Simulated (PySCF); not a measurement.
# C2H3N (isocyanomethane): B3LYP/def2-SVPD

What is the vertical ionisation energy of C2H3N (isocyanomethane) at B3LYP/def2-SVPD? Input form: a Python script.

Program for the calculation: PySCF 2.14.0.

2 further runs of the same task are left out: 1 that didn't finish, 1 set aside as unsound or not needed.

## Step 1: The molecule

C2H3N: 6 atoms, total charge 0, spin state singlet. As SMILES, `[C-]#[N+]C`. Geometry: relaxed at GFN2-xTB.

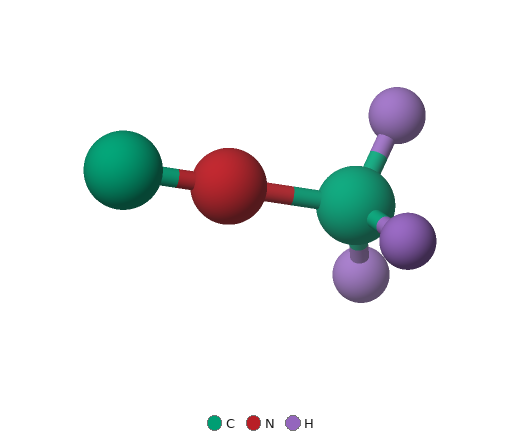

Viewed from a chosen angle; carbon teal, nitrogen red, hydrogen purple.

## Step 2: The energy at B3LYP/def2-SVPD

The input, run.py:

```python
from pyscf import gto, dft

mol = gto.Mole()
mol.atom = [
    ('C', (0.795140, -1.710370, 0.877810)),
    ('N', (0.349100, -0.756470, 0.387710)),
    ('C', (-0.182290, 0.392490, -0.201380)),
    ('H', (-1.130340, 0.148150, -0.683830)),
    ('H', (0.517240, 0.775730, -0.946310)),
    ('H', (-0.348860, 1.150470, 0.566000)),
]
mol.basis = 'def2-svpd'
mol.verbose = 3
mol.max_memory = 1860
mol.build()

myscf = dft.RKS(mol, xc='b3lyp')
myscf.conv_tol = 1e-10
myscf.grids.level = 5
myscf.kernel()
if not myscf.converged:
    myscf = myscf.newton().run(myscf.mo_coeff, myscf.mo_occ)

e_final = myscf.e_tot
print(f'total energy: {e_final:.8f} hartree')
```

Started as:

```bash
$ OMP_NUM_THREADS=1 python run.py
```

What it wrote:

```text
converged SCF energy = -132.626556885654
total energy: -132.62655689 hartree
```

It took 10 s on 1 thread of Arm Neoverse V1, shared host; peak memory 0.4 GiB.

## Step 3: The doublet cation

The input, job.py:

```python
from pyscf import gto, dft

system = gto.Mole()
system.atom = '''
C      0.795140    -1.710370     0.877810
N      0.349100    -0.756470     0.387710
C     -0.182290     0.392490    -0.201380
H     -1.130340     0.148150    -0.683830
H      0.517240     0.775730    -0.946310
H     -0.348860     1.150470     0.566000
'''
system.basis = 'def2-svpd'
system.max_memory = 1860
system.verbose = 3
system.spin = 1
system.charge = 1
system.build()

mf = dft.UKS(system)
mf.xc = 'b3lyp'
mf.grids.level = 5
mf.conv_tol = 1e-10
mf.kernel()
if not mf.converged:
    mf = mf.newton().run(mf.mo_coeff, mf.mo_occ)

e_final = mf.e_tot
print('Final energy', e_final)
```

Started as:

```bash
$ OMP_NUM_THREADS=1 python job.py
```

What it wrote:

```text
WARN: HOMO -0.340513600444926 >= LUMO -0.340513600444927

WARN: HOMO -0.621851181507857 >= LUMO -0.621820576700759

converged SCF energy = -132.211293407053  <S^2> = 0.78032674  2S+1 = 2.0301002
Final energy -132.21129340705286
```

Wall time 28 s (1 thread of Arm Neoverse V1, shared host); peak memory 0.42 GiB.

## Step 4: What came out

Level: B3LYP/def2-SVPD.

```
                                          quantity          value
                       singlet C2H3N: total energy  -132.62656 Eh
                      singlet C2H3N: dipole moment         3.87 D
                        singlet C2H3N: HOMO energy       -8.33 eV
                        singlet C2H3N: LUMO energy        0.17 eV
                      singlet C2H3N: HOMO–LUMO gap        8.50 eV
                      doublet cation: total energy  -132.21129 Eh
doublet cation: HOMO energy (highest over α and β)      -16.91 eV
 doublet cation: LUMO energy (lowest over α and β)      -13.95 eV
                              doublet cation: ⟨S²⟩          0.780
vertical ionisation energy (to the doublet cation)      11.300 eV
```

In words: The vertical ionisation energy comes to 11.30 eV (1090 kJ/mol). The negative HOMO energy of the first species, 8.33 eV, lies 2.97 eV below that difference.
